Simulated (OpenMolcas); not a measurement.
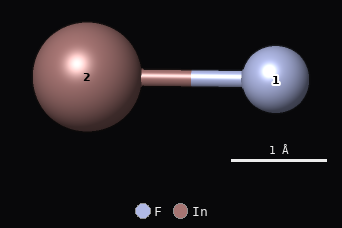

*The input geometry (ball-and-stick view, seen on its broad side; atoms are numbered from 1 in the order of the input). Sticks mark near contacts.*

InF (charge +1): excited-state calculation (part 1 of 3)

InF, charge +1, multiplicity 2, computed with NEVPT2/ANO-R1, sfX2C (OpenMolcas 26.06).

The geometry is that of the parent species in another charge or spin state. The geometry comes from this level: PBE0-D4/def2-TZVP.

The input:
```
&gateway
  coord
  2
  angstrom
  F        0.000000       0.000000       0.015910
  In       0.000000       0.000000       2.009580
  basis
  ANO-R1
  group
  NoSym
  ricd

&seward

&rasscf
  fileorb
  $CurrDir/step2.RasOrb
  spin
  2
  nactel
  5 0 0
  inactive
  26
  ras2
  5
  ciroot
  4 4 1
  orblisting
  Nothing
  orbappear
  Compact

&caspt2
  sc-nevpt2
  multistate
  all
```

Machine: 1 thread of Arm Neoverse V1, 112 GiB of memory available, shared host.

Launched with:
```bash
export MOLCAS_MEM=1860
pymolcas step4.inp > step4.log
```

Log:
```
--- Start Module: gateway ---

                                              &GATEWAY

                       available to each process: 1.9 GB of memory, 1 thread

++    Symmetry information:
      ---------------------

                    Character Table for C1

                             E
                    a        1  x, y, xy, Rz, z, xz, Ry, yz, Rx, I
--

++    Basis set information:
      ----------------------

      Basis set label: F.ANO-R...3S2P1D.

      Electronic valence basis set:
      ------------------
      Associated Effective Charge   9.000000 au
      Associated Actual Charge      9.000000 au
      Nuclear Model: Finite nucleus - Gaussian distribution
        Gaussian exponent, Xi/bohr**(-2):  5.35469E+08

      Shell  nPrim  nBasis  Cartesian Spherical Contaminant
         s      13       3        X
         p       8       2        X
         d       4       1                 X

      Basis set label: IN.ANO-R...6S5P3D1F.

      Electronic valence basis set:
      ------------------
      Associated Effective Charge  49.000000 au
      Associated Actual Charge     49.000000 au
      Nuclear Model: Finite nucleus - Gaussian distribution
        Gaussian exponent, Xi/bohr**(-2):  1.95486E+08

      Shell  nPrim  nBasis  Cartesian Spherical Contaminant
         s      23       6        X
         p      18       5        X
         d      12       3                 X
         f       6       1                 X
--

++    Molecular structure info:
      -------------------------

                    ************************************************
                    **** Cartesian Coordinates / bohr, angstrom ****
                    ************************************************

     Center  Label                x              y              z                     x              y              z
        1      F1               0.000000       0.000000       0.030066              0.000000       0.000000       0.015910
        2      IN2              0.000000       0.000000       3.797556              0.000000       0.000000       2.009580
--

            Nuclear Potential Energy            117.05405100 au

--- Stop Module: gateway /rc=_RC_ALL_IS_WELL_ ---
--- Module gateway spent 6 seconds ---

--- Start Module: seward ---

                                              &SEWARD

                       available to each process: 1.9 GB of memory, 1 thread

               SEWARD will generate:
                  Multipole Moment integrals up to order  2
                  Kinetic Energy integrals
                  Nuclear Attraction integrals (finite nuclei - Gaussian type)
                  One-Electron Hamiltonian integrals
                  Velocity integrals
                  Relativistic X2C integrals
                  Orbital angular momentum around (  0.0000   0.0000   3.2630 )
                  Velocity quadrupole around (  0.0000   0.0000   3.2630 )
                  Atomic mean-field integrals
                  RI decomposed two-electron repulsion integrals stored Cholesky style
                   - acCD auxiliary basis
                   - CD Threshold:   1.00E-04

                   Integrals are discarded if absolute value <: 1.00E-14
                   Integral cutoff threshold is set to       <: 1.00E-16

            Nuclear Potential Energy            117.05405100 au

      Basis set specifications :
      Symmetry species         a
      Basis functions           57

--- Stop Module: seward /rc=_RC_ALL_IS_WELL_ ---
--- Module seward spent 2 seconds ---

--- Start Module: rasscf ---

                                              &RASSCF

                       available to each process: 1.9 GB of memory, 1 thread

      Header of the ONEINT file:
      --------------------------

      OrdInt status: non-squared

      Cartesian coordinates in angstrom:
      -----------------------------------------------------
      No.  Label        X            Y            Z
      -----------------------------------------------------
       1   F1         0.00000000   0.00000000   0.01591000
       2   IN2        0.00000000   0.00000000   2.00958000
      -----------------------------------------------------
      Nuclear repulsion energy =  117.05405100

++    Wave function specifications:
      -----------------------------

      Number of closed shell electrons          52
      Number of electrons in active shells       5
      Max number of holes in RAS1 space          0
      Max nr of electrons in RAS3 space          0
      Number of inactive orbitals               26
      Number of active orbitals                  5
      Number of secondary orbitals              26
      Spin quantum number                      0.5
      State symmetry                             1
--

++    Orbital specifications:
      -----------------------

      Symmetry species                           1
                                                 a
      Frozen orbitals                            0
      Inactive orbitals                         26
      Active orbitals                            5
      RAS1 orbitals                              0
      RAS2 orbitals                              5
      RAS3 orbitals                              0
      Secondary orbitals                        26
      Deleted orbitals                           0
      Number of basis functions                 57
--

++    CI expansion specifications:
      ----------------------------

      Number of CSFs                            75
      Number of determinants                   100
      Number of root(s) required                 4
      Root chosen for geometry opt.              4
      CI roots used                              1     2     3     4
      weights                                0.250 0.250 0.250 0.250
      highest root included in the CI            4
      max. size of the explicit Hamiltonian     75
--

++    Optimization specifications:
      ----------------------------

      RASSCF algorithm: LK RI/DF
      Maximum number of macro iterations       200
      Maximum number of SX iterations          100
      Threshold for RASSCF energy            1.000E-08
      Threshold for max MO rotation          1.000E-01
      Threshold for max BLB element          1.000E-04
      Level shift parameter                  5.000E-01
      Make Quasi-Newton update
--

      The MO-coefficients are taken from the file:
      step2.RasOrb
      Title: RASSCF average (pseudo-natural) orbitals

      Total molecular charge    1.00

      ************************************************************************************************************************
      *                                            Wave function control section                                             *
      ************************************************************************************************************************

                                         RASSCF iterations: Energy and convergence statistics
                                         ----------------------------------------------------

          iter iter root      energy       change     param      element    value   shift minimum  type update hh:mm:ss
 Nr of preliminary CI iterations:   1
      Total energies have been shifted. Add                -5000.00 au
        1   1   29    0  -977.42780588    0.00E+00  -2.49E-01*  28  38 1 -1.21E-01*  0.76   0.00    SX    NO    0:00:00
        2   1   16    0  -977.47346012   -4.57E-02* -2.19E-01*  26  29 1  6.76E-02*  0.60   0.00    SX    NO    0:00:00
        3   1    9    0  -977.49289051   -1.94E-02*  2.11E-01*  26  29 1  5.06E-02*  0.52   0.00    SX    NO    0:00:00
        4   1   28    0  -977.50446416   -1.16E-02* -1.54E-01*  26  29 1  3.56E-02*  0.46   0.00    SX    NO    0:00:00
        5   1   11    0  -977.51035663   -5.89E-03* -1.48E-01*  26  29 1  2.45E-02*  0.43   2.50    LS   YES    0:00:00
        6   1   10    0  -977.51362484   -3.27E-03* -1.12E-01*  26  29 1  1.38E-02*  0.39   2.04    LS   YES    0:00:00
        7   1   10    0  -977.51451734   -8.93E-04*  4.28E-02   28  38 1  8.63E-03*  0.37   1.20    QN   YES    0:00:00
        8   1    9    0  -977.51498456   -4.67E-04*  3.33E-02   28  38 1  3.47E-03*  0.36   1.85    LS   YES    0:00:00
        9   1    9    0  -977.51509551   -1.11E-04* -2.55E-02   27  39 1  5.83E-03*  0.36   1.00    QN   YES    0:00:00
       10   1    9    0  -977.51517395   -7.84E-05*  2.92E-02   27  39 1  4.35E-03*  0.36   1.72    QN   YES    0:00:00
       11   1    8    0  -977.51522642   -5.25E-05* -7.33E-03   26  42 1 -1.47E-03*  0.36   1.20    QN   YES    0:00:00
       12   1    7    0  -977.51523336   -6.94E-06* -1.07E-02   27  35 1 -4.16E-04*  0.35   2.50    LS   YES    0:00:00
       13   1    8    0  -977.51522587    7.49E-06* -6.28E-03   27  39 1 -1.40E-03*  0.35   0.15    LS   YES    0:00:00
       14   1    7    0  -977.51523281   -6.94E-06*  4.73E-03   26  42 1  1.40E-03*  0.35   1.49    QN   YES    0:00:00
       15   1    7    0  -977.51523357   -7.59E-07*  2.15E-03   26  42 1 -6.45E-04*  0.35   0.54    LS   YES    0:00:00
       16   1    7    0  -977.51523431   -7.33E-07* -4.23E-04   27  35 1 -2.25E-04*  0.35   0.96    QN   YES    0:00:00
       17   1    6    0  -977.51523456   -2.50E-07* -2.43E-04   29  33 1  8.17E-05   0.35   1.58    LS   YES    0:00:00
       18   1    6    0  -977.51523458   -2.93E-08*  2.33E-04   21  45 1 -8.39E-05   0.35   0.85    QN   YES    0:00:00
       19   1    6    0  -977.51523461   -2.52E-08*  3.36E-04   26  42 1  1.96E-05   0.35   1.42    QN   YES    0:00:00
       20   1    5    0  -977.51523462   -6.69E-09   3.47E-04   26  42 1 -1.51E-05   0.35   1.43    QN   YES    0:00:00
      Convergence after 20 iterations
       21   1    5    0  -977.51523462   -3.74E-09   3.47E-04   21  45 1  1.26E-05   0.35   1.43    QN   YES    0:00:00

      ************************************************************************************************************************
                                                      Wave function printout:
                       occupation of active orbitals, and spin coupling of open shells (u,d: Spin up or down)
      ************************************************************************************************************************

      Note: transformation to natural orbitals
      has been made, which may change the order of the CSFs.

      printout of CI-coefficients larger than  0.05 for root  1
      energy=   -5977.578495
      conf/sym  11111     Coeff  Weight
             1  22u00  -0.98605 0.97230
             7  2ud0u   0.07845 0.00615
            17  2uu0d  -0.09321 0.00869
            18  u2ud0  -0.06994 0.00489
            38  02u20  -0.06366 0.00405

      printout of CI-coefficients larger than  0.05 for root  2
      energy=   -5977.555650
      conf/sym  11111     Coeff  Weight
             2  2u200   0.99126 0.98260
            11  2020u   0.06370 0.00406
            25  2u002  -0.08048 0.00648
            50  0u220   0.05687 0.00323

      printout of CI-coefficients larger than  0.05 for root  3
      energy=   -5977.548159
      conf/sym  11111     Coeff  Weight
             3  u2200   0.99156 0.98319
            14  022u0   0.06908 0.00477
            21  uu20d   0.05789 0.00335
            29  u2002  -0.08043 0.00647

      printout of CI-coefficients larger than  0.05 for root  4
      energy=   -5977.378635
      conf/sym  11111     Coeff  Weight
             5  2200u  -0.99644 0.99289
            58  0202u   0.06478 0.00420

      Natural orbitals and occupation numbers for root  1
      sym 1:   1.988110   1.994651   1.000000   0.011968   0.005271

      Natural orbitals and occupation numbers for root  2
      sym 1:   1.992705   1.000109   1.985955   0.007273   0.013959

      Natural orbitals and occupation numbers for root  3
      sym 1:   0.999851   1.999449   1.986836   0.000421   0.013443

      Natural orbitals and occupation numbers for root  4
      sym 1:   1.990254   1.998127   0.002236   0.009252   1.000131

      ************************************************************************************************************************
      *                                                    Final results                                                     *
      ************************************************************************************************************************

++    Final optimization conditions:
      ------------------------------

      Average CI energy                           -5977.51523462
      RASSCF energy for state  4                  -5977.37863548
      Super-CI energy                                -0.00000000
      RASSCF energy change                           -0.00000000
      Max change in MO coefficients               2.773E-04
      Max non-diagonal density matrix element     3.468E-04
      Maximum BLB matrix element                  1.257E-05
      (orbital pair  21,  45 in symmetry   1)
      Norm of electronic gradient            2.000E-01
--

      Final state energy(ies):
      ------------------------

::    RASSCF root number  1 Total energy:  -5977.57849478
::    RASSCF root number  2 Total energy:  -5977.55564959
::    RASSCF root number  3 Total energy:  -5977.54815863
::    RASSCF root number  4 Total energy:  -5977.37863548
      Von Neumann Entropy (Root   1) =  0.57917

      Mulliken population analysis for root number:  1
      -----------------------------------------------

++    Molecular charges:
      ------------------

      Mulliken charges per centre
      ---------------------------

                F1      IN2
      Total    9.4837 47.5163

      N-E     -0.4837  1.4837

      Total electronic charge=   57.000000

      Total            charge=    1.000000
--

      Expectation values of various properties for root number:  1
      -----------------------------------------------------------

++    Molecular properties:
      ---------------------
```

Cost: the OpenMolcas run behind this (2 atoms in its input) needed 14 s (wall time) on one thread of Arm Neoverse V1. The machine was shared with other jobs, which can slow a run.
